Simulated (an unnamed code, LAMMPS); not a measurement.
# Glassy 72SiO2-17Al2O3-6BaO-6ZnO (mol %) (116 atoms): where an added charge goes, part 2 of 4

Does an extra electron or hole in glassy 72SiO2-17Al2O3-6BaO-6ZnO (mol %) (116 atoms) stay spread out, or do the atoms trap it?

unnamed code; Kohn-Sham DFT, LDA, PAW (set soft_2), plane waves.

The cell: 26 Si, 12 Al, 2 Ba, 2 Zn and 74 O. The quench rate of 50 K/ps far exceeds what a furnace or splat quench reaches. The network of bonds at the start is that of the classical potential that made the cell. Only the Γ point is sampled, in a cell whose shortest periodic width is 12 Å. The levels lack spin–orbit coupling.

So far. Step 2 (Single point at the start): The r.m.s. force at the start is 1.3 eV/Å. Step 3 (Relaxation): The relaxation converged after 15 steps, 8.65 eV below its start, with a largest force component of 0.046 eV/Å.

## Step 4: Single point at the relaxed geometry

One more single point at the end of the walk gives the fuller output and checks the residual forces.

input.yaml

```yaml
crystal:
  lattice:
    - [12.2021, 0.0, 0.0]
    - [0.0, 12.2021, 0.0]
    - [0.0, 0.0, 12.2021]
  atoms:
    - { symbol: Si, position: [0.53506, 0.87634, 0.63591] }
    - { symbol: Si, position: [0.75082, 0.83668, 0.75002] }
    - { symbol: Si, position: [0.89267, 0.08039, 0.21641] }
    - { symbol: Si, position: [0.40967, 0.2358, 0.06429] }
    - { symbol: Si, position: [0.89213, 0.73589, 0.30014] }
    - { symbol: Si, position: [0.36058, 0.69919, 0.58407] }
    [... 104 atom lines left out ...]
    - { symbol: O, position: [0.11684, 0.66102, 0.05263] }
    - { symbol: O, position: [0.08321, 0.46424, 0.96991] }
    - { symbol: O, position: [0.87229, 0.97449, 0.13529] }
    - { symbol: O, position: [0.4318, 0.10774, 0.09694] }
    - { symbol: O, position: [0.56244, 0.73228, 0.95525] }
    - { symbol: O, position: [0.2213, 0.3479, 0.53761] }
kpoints:
  mp_grid: { grid: [1, 1, 1] }
hamiltonian:
  xc: lda
scf:
  occupations: { method: fixed }
output:
  forces: true
  stress: true
  populations: true
  dos:
    method: { smearing: { sigma: 0.08 } }
    de: 0.1
    projected: { site_lists: { Al: [Al], Ba: [Ba], O: [O], Si: [Si], Zn: [Zn] } }
  eigenvalues: true
  write_density: true
  write_potential: true
  volumetric_format: npy
  elf: true
```

Started as:

```bash
dft run input.yaml --threads 4 --pin off --max-ram 8192MiB --backend cpu --events-out ev --progress --plain --runs-dir out
```

Numbers of over 12 decimals in the logs are rounded to 6 here.

Output:

```text
[...]
Crystal: 116 atoms, lattice volume = 1816.786 Å³
Basis set: ecut = 420 eV, 35513 PW (Γ)
Bands: 430, of which v1, the nominal top of the filled ones, is band 314 counted from 1 (313 counted from 0)
Symmetry: 1 space group operations
[...]
k-points: 1
[...]
SCF iter   1: F=—  HF=-81255.452635 eV  |F-HF|=—  |Δ(HF+E_count)|=         —  Δρ=1.25e-2  dr2=2.66e0  ethr=1.77e-3  ⟨swp⟩=4.0  Hψ=1699  notcnv=0  defer=114
[...]
SCF iter  10: F=-81254.681367 eV  HF=-81254.681367 eV  |F-HF|=4.48e-9  |Δ(HF+E_count)|=   1.62e-8  Δρ=9.19e-7  dr2=1.38e-8  ethr=1.59e-11  ⟨swp⟩=25.0  Hψ=4446  notcnv=0
SCF 1 converged in 10 iterations: F = -81254.681367 eV  dr2 = 1.38e-8
[...]
SCF converged after 10 iterations
Free energy (F): -81254.681367 eV
[...]
Internal energy: -81254.681367 eV  (E = F + TS)
E sigma→0 (E₀):  -81254.681367 eV
Fermi energy:    1.684605 eV
[...]
--- Forces (eV/Å), atoms counted from 1 ---
  atom   1  Si     0.00720306    -0.01968704     0.00619226
  atom   2  Si    -0.01733077     0.00084280     0.00559230
  atom   3  Si     0.00831362    -0.00884738     0.02020486
  atom   4  Si     0.01673755     0.02519749     0.02498618
  atom   5  Si     0.00604740    -0.00747184     0.01913216
  atom   6  Si    -0.00470129    -0.00103013    -0.00453632
  atom   7  Si     0.00433792     0.00791911     0.00666420
  atom   8  Si    -0.00872540    -0.00346045    -0.00287401
  atom   9  Si    -0.00573777     0.01200225     0.01290282
  atom  10  Si    -0.00385416     0.01348036    -0.00094978
  atom  11  Si    -0.00462974    -0.04177845     0.02260065
  atom  12  Si    -0.00860956     0.00923318     0.00556663
  atom  13  Si    -0.00432051    -0.02146522     0.00551823
  atom  14  Si    -0.00945726    -0.00733165    -0.00994371
[...]
atom 115  O      0.00398440    -0.00024122    -0.00313247
  atom 116  O      0.00086622    -0.00389961     0.00612013
  max |Σ_I F_I| component: 4.00e-5 eV/Å
--- Stress (GPa, compression-positive) ---
       -2.985593       1.033107      -0.406018
        1.033107      -5.437590       0.610883
       -0.406018       0.610883      -5.178793
  P = ⅓ Tr σ = -4.5340 GPa (-45.340 kbar)
--- Band table (eV) ---
[...]
--- Löwdin populations: 116 sites ---
  site symbol       q [e]
     0     Si      2.2432
     1     Si      2.2957
     2     Si      2.2962
[...]
115      O      6.7598
  spilling = 0.012456 (of n_electrons = 628.000000)
```

Wall time 35 s (4 threads of Intel Xeon Platinum 8259CL at 2.50GHz (Skylake/Cascade Lake), shared host); peak memory 2.5 GiB; 2.1 min of CPU time.

The run gave:

```
free energy                                      : -81254.6814 eV
free energy per atom                             : -700.4714 eV/atom
SCF cycles                                       : 10
pressure                                         : -4.534 GPa
r.m.s. force component                           : 0.01064 eV/Å
longest force                                    : 0.051 eV/Å
Fermi energy                                     : 1.685 eV
gap (highest filled to lowest empty level) : 3.645 eV
spilling of the projection                       : 0.01246
```

Löwdin charges by element (they lack the spilled electrons, 0.067 e an atom on average):

```csv
element,coordination,atoms,mean charge (e),spread,least,most
Al,all,12,1.34,0.0434,1.28,1.43
Ba,all,2,1.90,0.0191,1.88,1.92
O,all,74,-0.807,0.0545,-0.983,-0.741
Si,all,26,1.72,0.024,1.67,1.76
Zn,all,2,1.51,0.0212,1.49,1.53
```

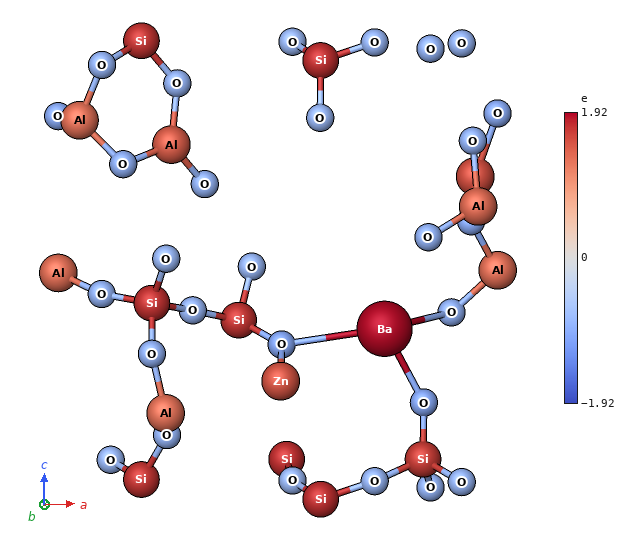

Atoms coloured by Löwdin charge. Drawn is a slice 4 Å thick, seen along the normal of the ac plane. Bonds to atoms that aren't drawn are left out.

Density of states as counts of states in windows of 1 eV (from the Fermi level), total and the larger projections:

```csv
from (eV),to (eV),total,O p,Si p,Zn d
-14,-12,0.0,0.0,0.0,0.0
-12,-11,6.0,0.2,0.0,0.0
-11,-10,6.0,0.3,0.0,0.0
-10,-9,10.0,6.6,0.4,0.0
-9,-8,13.3,8.9,0.8,0.0
-8,-7,19.9,14.0,1.8,0.1
-7,-6,32.3,23.5,4.3,1.3
-6,-5,52.1,34.0,5.5,8.7
-5,-4,51.3,36.0,3.8,6.3
-4,-3,62.8,53.4,3.1,1.1
-3,-2,84.1,75.6,2.4,1.2
-2,-1,89.2,83.6,1.5,0.6
-1,0,47.6,45.3,0.4,0.4
0,1,1.3,1.3,0.0,0.0
1,3,0.0,0.0,0.0,0.0
3,4,2.0,0.1,0.0,0.0
4,5,4.7,0.5,0.3,0.0
```

The curve was stored every 0.10 eV, coarse against its broadening of 0.08 eV, so these counts are rough.

With fixed occupations the program's Fermi level is the highest filled level; weight inside the gap is the broadening of levels at its edges.

Between -26 and -14 eV lie 150 more states.

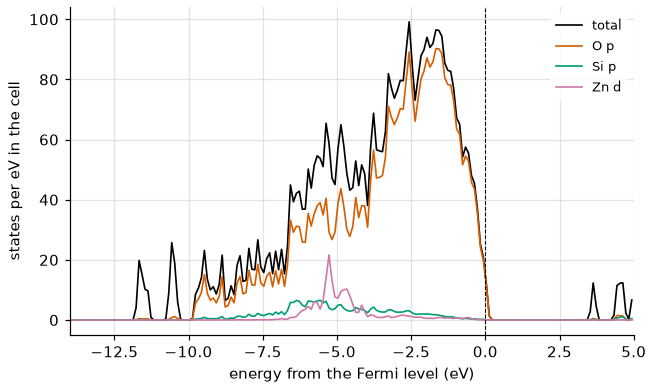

Total and projected density of states, with the broadening of the input.

The levels nearest the highest filled one (over half full), pooled over k-points and spins:

```csv
level less the highest filled one (eV),occupation
-0.350,2
-0.292,2
-0.277,2
-0.176,2
-0.104,2
0,2
3.64,0
4.46,0
4.62,0
5.01,0
5.09,0
5.25,0
```

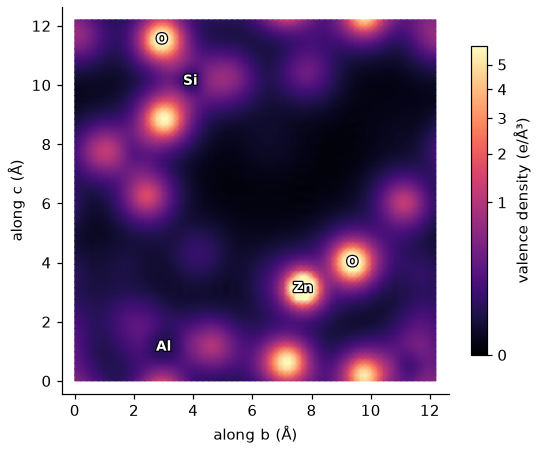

Valence density in the bc plane at fractional x = 0.494, with atoms of Si and Al and Zn and O within 0.2 Å of it. It is the smooth field of the valence electrons, not physical close to the nuclei. The map starts off the cell's origin, so that atoms lie inside it. The colour scale is stretched toward low values.

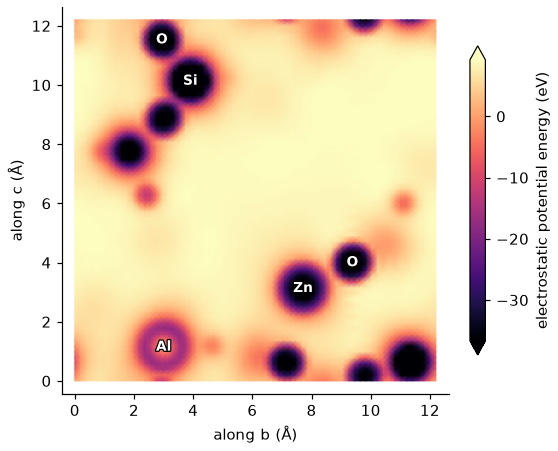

Electrostatic potential energy in the bc plane at fractional x = 0.494, with atoms of Si and Al and Zn and O within 0.2 Å of it. With pseudopotentials it is smooth inside the atoms' cores, unlike the true potential. The map starts off the cell's origin, so that atoms lie inside it.

Filled and empty levels are parted by 3.64 eV (at Γ alone); a local or semilocal functional tends to put such gaps too low. In a disordered cell it changes from sample to sample, and tail or defect levels can set it. Mean Löwdin charges: Al +1.34, Ba +1.90, O -0.81, Si +1.72, Zn +1.51 e (they miss 1.2 % of the electrons, so they add up to more than the cell's charge).

## Step 5: An extra electron, atoms held

The electron count changes by one with the atoms held: a vertical process, on a uniform background, with spin and a narrow Fermi–Dirac smearing. Its energy against the neutral cell hangs on the program's zero of potential.

input.yaml

```yaml
crystal:
  lattice:
    - [12.2021, 0.0, 0.0]
    - [0.0, 12.2021, 0.0]
    - [0.0, 0.0, 12.2021]
  atoms:
    [... the 116 atom lines of step 4 ...]
total_charge: -1
kpoints:
  mp_grid: { grid: [1, 1, 1] }
hamiltonian:
  xc: lda
scf:
  occupations: { method: fermi_dirac, width: 0.01 }
  lower_state_search: "off"
output:
  forces: true
  stress: true
  populations: intrinsic
  dos:
    method: { smearing: { sigma: 0.1 } }
    de: 0.1
    projected: { site_lists: { Al: [Al], Ba: [Ba], O: [O], Si: [Si], Zn: [Zn] } }
  eigenvalues: true
  write_density: true
  write_potential: true
  volumetric_format: npy
magnetization:
  spin_polarized: true
  initial_magnetization: 1
```

Output:

```text
[...]
Crystal: 116 atoms, lattice volume = 1816.786 Å³
Basis set: ecut = 420 eV, 35513 PW (Γ)
Bands: 431, of which v1, the nominal top of the filled ones, is band 315 counted from 1 (314 counted from 0)
Symmetry: 1 space group operations
[...]
k-points: 1
[...]
Starting moments: Σ|m| = 1 μB on 116 of 116 sites
[...]
SCF iter   1: F=—  HF=-81315.013917 eV  |F-HF|=—  |Δ(HF+E_count)|=         —  Δρ=4.95e-2 (↑4.92e-2 ↓4.95e-2)  dr2=1.96e2  dr2_m=7.86e-2  M=1.000 μB ∫|m|=1.042 μB  β_m=1.00  ethr=3.10e-3  ⟨swp⟩=9.0  Hψ=4889  notcnv=0  defer=160
[...]
spin=Collinear: Resta preconditioning applied to the charge; magnetization (m = ρ↑ − ρ↓) channel mixes plain (no charge-response kernel on spin).
SCF iter   2: F=—  HF=-81267.441062 eV  |F-HF|=—  |Δ(HF+E_count)|=         —  Δρ=2.35e-2 (↑2.34e-2 ↓2.35e-2)  dr2=5.28e1  dr2_m=4.58e-3  M=1.000 μB ∫|m|=1.037 μB  β_m=0.30  ethr=3.10e-3  ⟨swp⟩=3.0  Hψ=1635  notcnv=0  defer=217
[...]
SCF iter   8: F=—  HF=-81249.321455 eV  |F-HF|=—  |Δ(HF+E_count)|=   4.38e-3  Δρ=4.20e-4 (↑4.08e-4 ↓4.20e-4)  dr2=5.14e-3  dr2_m=1.96e-3  M=0.800 μB ∫|m|=0.828 μB  β_m=0.30  ethr=2.09e-6  ⟨swp⟩=3.0  Hψ=1061  notcnv=0  defer=224
[...]
spin-set hold released at iteration 8 (site moments contracting): the magnetisation degrees of freedom join the quasi-Newton model from the next iteration; the mixer history was flushed
SCF iter   9: F=—  HF=-81249.323931 eV  |F-HF|=—  |Δ(HF+E_count)|=   2.48e-3  Δρ=3.09e-4 (↑3.09e-4 ↓3.07e-4)  dr2=3.17e-3  dr2_m=1.09e-3  M=0.795 μB ∫|m|=0.822 μB  β_m=0.65  ethr=8.17e-7  ⟨swp⟩=2.0  Hψ=640  notcnv=0  defer=224
SCF iter  10: F=—  HF=-81249.328744 eV  |F-HF|=—  |Δ(HF+E_count)|=   4.81e-3  Δρ=6.71e-5 (↑6.71e-5 ↓4.51e-5)  dr2=3.64e-4  dr2_m=6.43e-6  M=0.779 μB ∫|m|=0.803 μB  β_m=0.74  ethr=5.03e-7  ⟨swp⟩=3.0  Hψ=1282  notcnv=0  defer=224
[...]
SCF iter  15: F=—  HF=-81249.332818 eV  |F-HF|=—  |Δ(HF+E_count)|=   4.46e-7  Δρ=1.43e-6 (↑1.21e-6 ↓1.43e-6)  dr2=1.40e-7  dr2_m=4.05e-9  M=0.772 μB ∫|m|=0.796 μB  β_m=0.73  ethr=1.15e-10  ⟨swp⟩=2.5  Hψ=1147  notcnv=0  defer=224
SCF iter  16: F=-81249.332818 eV  HF=-81249.332818 eV  |F-HF|=3.72e-8  |Δ(HF+E_count)|=   1.27e-7  Δρ=6.99e-7 (↑6.99e-7 ↓6.93e-7)  dr2=4.15e-8  dr2_m=5.50e-10  M=0.772 μB ∫|m|=0.796 μB  ethr=1.59e-11  ⟨swp⟩=22.5  Hψ=8633  notcnv=0
SCF 1 converged in 16 iterations: F = -81249.332818 eV  dr2 = 4.15e-8
[...]
SCF converged after 16 iterations
Magnetization: 0.7721 μB (314.8861 up, 314.1139 down)
Absolute magnetization: 0.7967 μB (∫|ρ↑−ρ↓|, with the PAW one-centre terms)
[...]
Per-site moments (μB) at R_I (Å): [(0.000301037, 0.657294), (0.000288316, 0.656671), (0.00100782, 0.659313), (0.00210009, 0.668799), (0.000834075, 0.669572), [...]
Free energy (F): -81249.332818 eV
[...]
Internal energy: -81249.325724 eV  (E = F + TS)
E sigma→0 (E₀):  -81249.329271 eV
Entropy (-TS):   -0.007094 eV (-0.061 meV/atom)
Fermi energy:    5.384508 eV
[...]
Σ components = -81249.332818   (vs F -81249.332818, Δ=0.00e0)
--- Forces (eV/Å), atoms counted from 1 ---
  atom   1  Si     0.04302373     0.03642305     0.00424187
  atom   2  Si    -0.00346233    -0.02307451     0.09299884
  atom   3  Si    -0.09734017     0.01038604     0.03509146
  atom   4  Si    -0.03995451    -0.10663240     0.27996316
[...]
atom 116  O     -0.00922058    -0.03462976     0.05994472
  max |Σ_I F_I| component: 5.95e-5 eV/Å
--- Stress (GPa, compression-positive) ---
       -2.807656       0.977411      -0.390373
        0.977411      -5.200430       0.624214
       -0.390373       0.624214      -4.931068
  P = ⅓ Tr σ = -4.3131 GPa (-43.131 kbar)
--- Band table (eV) ---
[...]
--- intrinsic populations: 116 sites ---
  site symbol       q [e]    m [muB]
     0     Si      2.2697     0.0034
     1     Si      2.3185     0.0031
     2     Si      2.3246     0.0070
[...]
115      O      6.8582     0.0011
  spilling = 0.000000 (of n_electrons = 629.000000)
```

It took 69 s on 4 threads; peak memory 4.1 GiB; 4.4 min of CPU time.

An extra electron, atoms held: the energy stands 5.35 eV above that of the reference, with a moment of 0.77 μB.

The levels nearest the highest filled one (over half full), pooled over k-points and spins:

```csv
level less the highest filled one (eV),occupation
-3.82,1
-3.76,1
-3.76,1
0,0.886
0.041,0.114
0.830,0
0.874,0
1.04,0
```

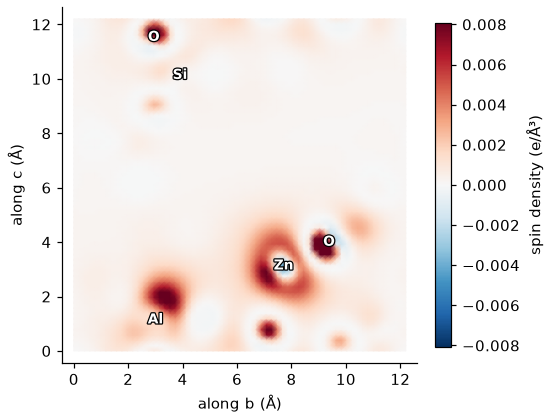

Spin density in the bc plane at fractional x = 0.494, with atoms of Si and Al and Zn and O within 0.2 Å of it. The map starts off the cell's origin, so that atoms lie inside it.

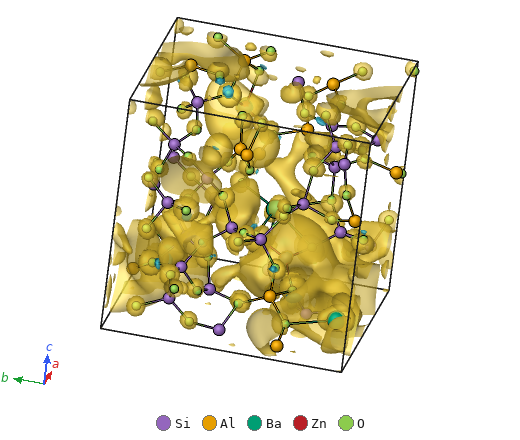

Surfaces of spin density = ±7.5e-4 e/Å³, which hold about 50 % of the integral of its size. The two colours are the two signs. Bonds to atoms that aren't drawn are left out.

## Step 6: An extra electron, atoms relaxed

The atoms now respond to the charge; the energy gained comes from screening by the atoms, from trapping if the charge localises, and from any strain left in the reference.

input.yaml, the sections that differ from step 5:

```yaml
output:
  forces: true
relax:
  f_tol: 0.05
  max_steps: 90
# crystal, total_charge, kpoints, hamiltonian, scf, magnetization: as in step 5
```

Output:

```text
[...]
Crystal: 116 atoms, lattice volume = 1816.786 Å³
Basis set: ecut = 420 eV, 35513 PW (Γ)
Bands: 431, of which v1, the nominal top of the filled ones, is band 315 counted from 1 (314 counted from 0)
Symmetry: 1 space group operations
[...]
k-points: 1
[...]
Starting moments: Σ|m| = 1 μB on 116 of 116 sites
[...]
SCF iter   1: F=—  HF=-81315.013917 eV  |F-HF|=—  |Δ(HF+E_count)|=         —  Δρ=4.95e-2 (↑4.92e-2 ↓4.95e-2)  dr2=1.96e2  dr2_m=7.86e-2  M=1.000 μB ∫|m|=1.042 μB  β_m=1.00  ethr=3.10e-3  ⟨swp⟩=9.0  Hψ=4889  notcnv=0  defer=160
[...]
SCF iter  13: F=-81249.332813 eV  HF=-81249.332816 eV  |F-HF|=3.15e-6  |Δ(HF+E_count)|=   3.96e-5  Δρ=1.22e-5 (↑1.22e-5 ↓1.00e-5)  dr2=7.72e-6  dr2_m=7.82e-8  M=0.772 μB ∫|m|=0.796 μB  ethr=3.10e-9  ⟨swp⟩=1.0  Hψ=2016  notcnv=0
SCF 1 converged in 13 iterations: F = -81249.332813 eV  dr2 = 7.72e-6
[...]
relax step   1: F+E_penalty+E_count = -81249.33281311 eV  Δ(F+E_penalty+E_count) = +0.000e0 eV  max|allowed force component| = 3.284e-1 eV/Å  Δτ_max = 0.0000 Å  (13 SCF iters, dr2 threshold 6.25e-5 eV, accepted)
[...]
relax step   2: F+E_penalty+E_count = -81249.33786945 eV  Δ(F+E_penalty+E_count) = -5.056e-3 eV  max|allowed force component| = 3.092e-1 eV/Å  Δτ_max = 0.1402 Å  (7 SCF iters, dr2 threshold 6.74e-6 eV, accepted)
[...]
relax step   3: F+E_penalty+E_count = -81249.36994470 eV  Δ(F+E_penalty+E_count) = -3.208e-2 eV  max|allowed force component| = 1.856e-1 eV/Å  Δτ_max = 0.0818 Å  (6 SCF iters, dr2 threshold 5.98e-6 eV, accepted)
[...]
relax step   4: F+E_penalty+E_count = -81249.19247987 eV  Δ(F+E_penalty+E_count) = +1.775e-1 eV  max|allowed force component| = 7.605e-1 eV/Å  Δτ_max = 0.2000 Å  (8 SCF iters, dr2 threshold 1.24e-5 eV, rejected (line search))
[...]
relax step   5: F+E_penalty+E_count = -81249.39408713 eV  Δ(F+E_penalty+E_count) = -2.414e-2 eV  max|allowed force component| = 5.338e-2 eV/Å  Δτ_max = 0.0430 Å  (11 SCF iters, accepted)
[...]
relax step   6: F+E_penalty+E_count = -81249.39112125 eV  Δ(F+E_penalty+E_count) = +2.966e-3 eV  max|allowed force component| = 2.002e-1 eV/Å  Δτ_max = 0.0511 Å  (9 SCF iters, rejected (line search))
[...]
relax step   7: F+E_penalty+E_count = -81249.40037139 eV  Δ(F+E_penalty+E_count) = -6.284e-3 eV  max|allowed force component| = 2.395e-2 eV/Å  Δτ_max = 0.0248 Å  (9 SCF iters, accepted)
SCF converged after 9 iterations
Magnetization: 0.9657 μB (314.9828 up, 314.0172 down)
Absolute magnetization: 1.0011 μB (∫|ρ↑−ρ↓|, with the PAW one-centre terms)
[...]
Per-site moments (μB) at R_I (Å): [(0.000280716, 0.657716), (0.000251571, 0.657376), (0.00108569, 0.659123), (0.00303947, 0.668812), (0.000781642, 0.669110), [...]
Free energy (F): -81249.400371 eV
[...]
Internal energy: -81249.398636 eV  (E = F + TS)
E sigma→0 (E₀):  -81249.399504 eV
Entropy (-TS):   -0.001735 eV (-0.015 meV/atom)
Fermi energy:    5.271303 eV
[...]
--- Forces (eV/Å), atoms counted from 1 ---
  atom   1  Si    -0.00246583    -0.00901739    -0.00413039
  atom   2  Si    -0.00645527     0.00314256    -0.00701256
  atom   3  Si     0.00506473    -0.00412486     0.00643351
  atom   4  Si     0.01362372     0.00471326    -0.00453469
  atom   5  Si     0.00283138    -0.00748620     0.00731172
  atom   6  Si     0.00534320    -0.00266203    -0.00271931
  atom   7  Si    -0.00294904    -0.01394469     0.01702372
  atom   8  Si     0.00697736    -0.01403763     0.00764859
  atom   9  Si     0.00542092    -0.00630773     0.00588813
  atom  10  Si    -0.00208635    -0.01009361     0.00039522
  atom  11  Si     0.00313683    -0.00668044     0.00349104
  atom  12  Si    -0.00131912     0.00822988    -0.00022150
  atom  13  Si     0.00129059     0.00955525    -0.00310971
  atom  14  Si    -0.00848736     0.00256123     0.00360820
[...]
atom 115  O      0.00332081     0.00518074     0.00337453
  atom 116  O     -0.00171866     0.00114777     0.00216883
  max |Σ_I F_I| component: 9.98e-5 eV/Å
--- Relaxed structure (7 steps of the walk, 5 accepted, 0 SCFs on fresh bases) ---
  F+E_penalty+E_count = -81249.40037139 eV   max|allowed force component| = 2.395e-2 eV/Å
  atoms:
    - { symbol: Si, position: [0.534778, 0.877278, 0.636246] }
    - { symbol: Si, position: [0.750086, 0.836387, 0.750605] }
    - { symbol: Si, position: [0.893520, 0.078928, 0.216665] }
    - { symbol: Si, position: [0.406788, 0.236519, 0.062620] }
[...]
- { symbol: O, position: [0.222052, 0.347525, 0.536644] }
```

The job ended after 3.3 min (4 threads; peak memory 4 GiB; 13 min of CPU time).

The relaxation converged after 7 steps, 0.0676 eV below its start, with a largest force component of 0.024 eV/Å.

An extra electron, atoms relaxed: the energy stands 5.28 eV above that of the reference, with a moment of 0.97 μB.

(Continued in part 3 of 4.)

[Logs are printed without paths, hosts, clocks, repeated set-up lines and the standing remarks that a program may print on its own settings, such as how far it seeks lower states.]

[Hosts, paths, dates, database ids (printed as entryN), source tags and the programs' standing remarks are cut or masked in the printed files.]
